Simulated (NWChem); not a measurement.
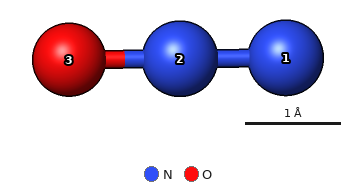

*The input geometry (ball-and-stick view, seen on its broad side; atoms are numbered from 1 in the order of the input).*

# Excited-state calculation, with input and output: N2O (part 1 of 3)

System: N2O, SMILES N#[N+][O-].
Method: TDDFT (Slater)/STO-6G, UKS (NWChem 7.3.0).

The geometry comes from this level: PBE0-D4/def2-TZVP.

### The input
```
start input
title "N2O excited"
memory stack 880 mb heap 220 mb global 1100 mb
geometry units angstrom noautosym nocenter noautoz
N     -0.511700     1.001300    -0.167900
N     -0.008400     0.016500    -0.002800
O      0.520100    -1.017800     0.170700
end
basis spherical bse
* library STO-6G
end
dft
xc slater
mult 1
odft
grid fine
convergence energy 1e-07
mulliken
print medium
end
tddft
rpa
nroots 2
end
task tddft energy
```

Command:
```bash
nwchem input.nw > input.out
```

### Output
```
Northwest Computational Chemistry Package (NWChem) 7.3.0
             --------------------------------------------------------

           Job information
           ---------------

    nwchem branch   = 7.3.0
    use scalapack   = T
    input           = input.nw
    prefix          = input.
    data base       = ./input.db
    status          = startup
    nproc           =        1

           Memory information
           ------------------

    heap     =     28835838 doubles =      220.0 Mbytes
    stack    =    115343355 doubles =      880.0 Mbytes
    global   =    144179200 doubles =     1100.0 Mbytes (distinct from heap & stack)
    total    =    288358393 doubles =     2200.0 Mbytes
    verify   = yes
    hardfail = no

           Directory information
           ---------------------

  0 permanent = .
  0 scratch   = .

                                NWChem Input Module
                                -------------------

                                    -----------

 Scaling coordinates for geometry "geometry" by  1.889725989
 (inverse scale =  0.529177249)

                             Geometry "geometry" -> ""
                             -------------------------

 Output coordinates in angstroms (scale by  1.889725989 to convert to a.u.)

  No.       Tag          Charge          X              Y              Z
 ---- ---------------- ---------- -------------- -------------- --------------
    1 N                    7.0000    -0.51170000     1.00130000    -0.16790000
    2 N                    7.0000    -0.00840000     0.01650000    -0.00280000
    3 O                    8.0000     0.52010000    -1.01780000     0.17070000

      Atomic Mass
      -----------

      N                 14.003070
      O                 15.994910

 Effective nuclear repulsion energy (a.u.)      61.3478661736

            Nuclear Dipole moment (a.u.)
            ----------------------------
        X                 Y               Z
 ---------------- ---------------- ----------------
     0.9828464867    -1.9233631112     0.3225762263

            XYZ format geometry
            -------------------
     3
 geometry
 N                    -0.51170000     1.00130000    -0.16790000
 N                    -0.00840000     0.01650000    -0.00280000
 O                     0.52010000    -1.01780000     0.17070000

 ==============================================================================
                                internuclear distances
 ------------------------------------------------------------------------------
       center one      |      center two      | atomic units |  angstroms
 ------------------------------------------------------------------------------
    2 N                |   1 N                |     2.11312  |     1.11821
    3 O                |   2 N                |     2.21927  |     1.17439
 ------------------------------------------------------------------------------
                         number of included internuclear distances:          2
 ==============================================================================

 ==============================================================================
                                 internuclear angles
 ------------------------------------------------------------------------------
        center 1       |       center 2       |       center 3       |  degrees
 ------------------------------------------------------------------------------
    1 N                |   2 N                |   3 O                |   179.99
 ------------------------------------------------------------------------------
                            number of included internuclear angles:          1
 ==============================================================================

 Summary of "ao basis" -> "" (spherical)
 ------------------------------------------------------------------------------
       Tag                 Description            Shells   Functions and Types
 ---------------- ------------------------------  ------  ---------------------
 *                           STO-6G                   on all atoms

                                 NWChem DFT Module
                                 -----------------

                      Basis "ao basis" -> "ao basis" (spherical)
                      -----
  [basis functions not shown]

 Summary of "ao basis" -> "ao basis" (spherical)
 ------------------------------------------------------------------------------
       Tag                 Description            Shells   Functions and Types
 ---------------- ------------------------------  ------  ---------------------
 N                           STO-6G                  3        5   2s1p
 O                           STO-6G                  3        5   2s1p

 Summary of "ao basis" -> "ao basis" (spherical)
 ------------------------------------------------------------------------------
       Tag                 Description            Shells   Functions and Types
 ---------------- ------------------------------  ------  ---------------------
 N                           STO-6G                  3        5   2s1p
 O                           STO-6G                  3        5   2s1p

  Caching 1-el integrals

            General Information
            -------------------
          SCF calculation type: DFT
          Wavefunction type:  spin polarized.
          No. of atoms     :     3
          No. of electrons :    22
           Alpha electrons :    11
            Beta electrons :    11
          Charge           :     0
          Spin multiplicity:     1
          Use of symmetry is: off; symmetry adaption is: off
          Maximum number of iterations:  50
          AO basis - number of functions:    15
                     number of shells:     9
          Convergence on energy requested:  1.00D-07
          Convergence on density requested:  1.00D-05
          Convergence on gradient requested:  5.00D-04

              XC Information
              --------------
                        Slater Exchange Functional  1.000 local

             Grid Information
             ----------------
          Grid used for XC integration:  fine
          Radial quadrature: Mura-Knowles
          Angular quadrature: Lebedev.
          Tag              B.-S. Rad. Rad. Pts. Rad. Cut. Ang. Pts.
          ---              ---------- --------- --------- ---------
          N                   0.65       70           7.0       590
          O                   0.60       70           7.0       590
          Grid pruning is: on
          Number of quadrature shells:   210
          Spatial weights used:  Erf1

          Convergence Information
          -----------------------
          Convergence aids based upon iterative change in
          total energy or number of iterations.
          Levelshifting, if invoked, occurs when the
          HOMO/LUMO gap drops below (HL_TOL):  1.00D-02
          DIIS, if invoked, will attempt to extrapolate
          using up to (NFOCK): 10 stored Fock matrices.

                    Damping( 0%)  Levelshifting(0.5)       DIIS
                  --------------- ------------------- ---------------
          dE  on:    start            ASAP                start
          dE off:    2 iters         50 iters            50 iters

      Screening Tolerance Information
      -------------------------------
          Density screening/tol_rho:  1.00D-10
          AO Gaussian exp screening on grid/accAOfunc:  16
          CD Gaussian exp screening on grid/accCDfunc:  20
          XC Gaussian exp screening on grid/accXCfunc:  20
          Schwarz screening/accCoul:  1.00D-08

      Superposition of Atomic Density Guess
      -------------------------------------

 Sum of atomic energies:        -182.78300818

      Non-variational initial energy
      ------------------------------

 Total energy =    -183.631483
 1-e energy   =    -374.277037
 2-e energy   =     129.297687
 HOMO         =      -0.195441
 LUMO         =       0.259043

   Time after variat. SCF:      0.1

     ---------------------------------------------
      Total Density - Mulliken Population Analysis
     ---------------------------------------------

    Atom       Charge   Shell Charges
 -----------   ------   -------------------------------------------------------
    1 N    7     7.44   2.00  1.76  3.68
    2 N    7     6.10   2.00  1.20  2.90
    3 O    8     8.46   2.00  1.83  4.63

     --------------------------------------------
      Spin Density - Mulliken Population Analysis
     --------------------------------------------

    Atom       Charge   Shell Charges
 -----------   ------   -------------------------------------------------------
    1 N    7     0.00   0.00  0.00  0.00
    2 N    7     0.00   0.00  0.00  0.00
    3 O    8     0.00   0.00  0.00  0.00
   Time prior to 1st pass:      0.1

 Grid_pts file          = ./input.gridpts.0
 Record size in doubles =  12289        No. of grid_pts per rec  =   3070
 Max. records in memory =     46        Max. recs in file   = *********

           Memory utilization after 1st SCF pass:
           Heap Space remaining (MW):        0.00                  12
          Stack Space remaining (MW):      115.34           115343068

   convergence    iter        energy       DeltaE   RMS-Dens  Diis-err    time
 ---------------- ----- ----------------- --------- --------- ---------  ------
 d= 0,ls=0.0,diis     1   -180.7807807741 -2.42D+02  8.62D-02  3.63D-01     0.2
                                                     8.62D-02  3.63D-01
 d= 0,ls=0.0,diis     2   -180.3282468009  4.53D-01  7.28D-02  1.25D+00     0.3
                                                     7.28D-02  1.25D+00
 d= 0,ls=0.0,diis     3   -180.6405126479 -3.12D-01  4.99D-02  5.40D-01     0.3
                                                     4.99D-02  5.40D-01
 d= 0,ls=0.0,diis     4   -180.9104179375 -2.70D-01  1.00D-02  8.99D-02     0.4
                                                     1.00D-02  8.99D-02
 d= 0,ls=0.0,diis     5   -180.9529255487 -4.25D-02  4.34D-03  7.40D-03     0.5
                                                     4.34D-03  7.40D-03
  Resetting Diis
 d= 0,ls=0.0,diis     6   -180.9567594518 -3.83D-03  3.05D-04  5.56D-05     0.6
                                                     3.05D-04  5.56D-05
 d= 0,ls=0.0,diis     7   -180.9567878722 -2.84D-05  3.03D-04  1.02D-06     0.7
                                                     3.03D-04  1.02D-06
 d= 0,ls=0.0,diis     8   -180.9567722315  1.56D-05  2.59D-04  3.08D-05     0.7
                                                     2.59D-04  3.08D-05
 d= 0,ls=0.0,diis     9   -180.9567883942 -1.62D-05  8.73D-06  2.77D-08     0.8
                                                     8.73D-06  2.77D-08
 d= 0,ls=0.0,diis    10   -180.9567884079 -1.37D-08  1.34D-06  3.26D-10     0.9
                                                     1.34D-06  3.26D-10

         Total DFT energy =     -180.956788407921
      One electron energy =     -371.227844244060
           Coulomb energy =      148.373719377374
    Exchange-Corr. energy =      -19.450529714789
 Nuclear repulsion energy =       61.347866173554

 Numeric. integr. density =       22.000000002455

     Total iterative time =      0.8s

                    DFT Final Alpha Molecular Orbital Analysis
                    ------------------------------------------

 Vector    1  Occ=1.000000D+00  E=-1.864165D+01
              MO Center=  5.2D-01, -1.0D+00,  1.7D-01, r^2= 1.5D-02
   Bfn.  Coefficient  Atom+Function         Bfn.  Coefficient  Atom+Function
  ----- ------------  ---------------      ----- ------------  ---------------
    11      0.995228  3 O  s

 Vector    2  Occ=1.000000D+00  E=-1.405863D+01
              MO Center= -8.4D-03,  1.7D-02, -2.8D-03, r^2= 2.0D-02
   Bfn.  Coefficient  Atom+Function         Bfn.  Coefficient  Atom+Function
  ----- ------------  ---------------      ----- ------------  ---------------
     6      0.994341  2 N  s                  7      0.029400  2 N  s

 Vector    3  Occ=1.000000D+00  E=-1.383605D+01
              MO Center= -5.1D-01,  1.0D+00, -1.7D-01, r^2= 2.0D-02
   Bfn.  Coefficient  Atom+Function         Bfn.  Coefficient  Atom+Function
  ----- ------------  ---------------      ----- ------------  ---------------
     1      0.994441  1 N  s                  2      0.028766  1 N  s

 Vector    4  Occ=1.000000D+00  E=-1.055573D+00
              MO Center=  1.7D-01, -3.4D-01,  5.6D-02, r^2= 7.2D-01
   Bfn.  Coefficient  Atom+Function         Bfn.  Coefficient  Atom+Function
  ----- ------------  ---------------      ----- ------------  ---------------
    12      0.504012  3 O  s                  7      0.497502  2 N  s
     2      0.195180  1 N  s                 14      0.191487  3 O  py
     6     -0.176403  2 N  s                 11     -0.150284  3 O  s
     4     -0.112959  1 N  py                13     -0.097845  3 O  px
     9     -0.084465  2 N  py                 1     -0.067581  1 N  s

 Vector    5  Occ=1.000000D+00  E=-9.045352D-01
              MO Center= -1.1D-01,  2.2D-01, -3.6D-02, r^2= 8.6D-01
   Bfn.  Coefficient  Atom+Function         Bfn.  Coefficient  Atom+Function
  ----- ------------  ---------------      ----- ------------  ---------------
     2      0.406394  1 N  s                  9      0.395986  2 N  py
    12     -0.378319  3 O  s                  7      0.225666  2 N  s
     8     -0.202363  2 N  px                 4     -0.195246  1 N  py
     1     -0.154397  1 N  s                 11      0.112912  3 O  s
     3      0.099784  1 N  px                14     -0.096622  3 O  py

 Vector    6  Occ=1.000000D+00  E=-3.998467D-01
              MO Center=  3.5D-03, -6.8D-03,  1.1D-03, r^2= 9.7D-01
   Bfn.  Coefficient  Atom+Function         Bfn.  Coefficient  Atom+Function
  ----- ------------  ---------------      ----- ------------  ---------------
    10      0.558913  2 N  pz                 8     -0.447642  2 N  px
    15      0.274279  3 O  pz                 5      0.250651  1 N  pz
    13     -0.219600  3 O  px                 3     -0.200727  1 N  px
     9     -0.134947  2 N  py                14     -0.066334  3 O  py
     4     -0.060553  1 N  py

 Vector    7  Occ=1.000000D+00  E=-3.998467D-01
              MO Center=  3.5D-03, -6.8D-03,  1.1D-03, r^2= 9.7D-01
   Bfn.  Coefficient  Atom+Function         Bfn.  Coefficient  Atom+Function
  ----- ------------  ---------------      ----- ------------  ---------------
     8      0.472306  2 N  px                10      0.454973  2 N  pz
     9      0.317656  2 N  py                13      0.231761  3 O  px
    15      0.223256  3 O  pz                 3      0.211806  1 N  px
     5      0.204033  1 N  pz                14      0.155874  3 O  py
     4      0.142453  1 N  py

 Vector    8  Occ=1.000000D+00  E=-3.849163D-01
              MO Center=  4.6D-01, -8.9D-01,  1.5D-01, r^2= 1.1D+00
   Bfn.  Coefficient  Atom+Function         Bfn.  Coefficient  Atom+Function
  ----- ------------  ---------------      ----- ------------  ---------------
    12      0.811935  3 O  s                  7     -0.481544  2 N  s
    14     -0.420410  3 O  py                 2      0.327435  1 N  s
     9      0.234594  2 N  py                13      0.214886  3 O  px
    11     -0.165958  3 O  s                  8     -0.119737  2 N  px
     6      0.104454  2 N  s                  1     -0.079423  1 N  s

 Vector    9  Occ=1.000000D+00  E=-2.491257D-01
              MO Center= -5.2D-01,  1.0D+00, -1.7D-01, r^2= 1.1D+00
   Bfn.  Coefficient  Atom+Function         Bfn.  Coefficient  Atom+Function
  ----- ------------  ---------------      ----- ------------  ---------------
     2      0.849802  1 N  s                  4      0.452227  1 N  py
     9     -0.276473  2 N  py                 7     -0.262332  2 N  s
     3     -0.231131  1 N  px                14      0.212892  3 O  py
     1     -0.167218  1 N  s                 12     -0.147988  3 O  s
     8      0.141292  2 N  px                13     -0.108750  3 O  px
```

Cost: the NWChem run behind this (3 atoms in its input) needed 2 s of wall time on one thread of AMD EPYC 9R45 (Zen 5). The host was shared with other jobs, which can slow a run.
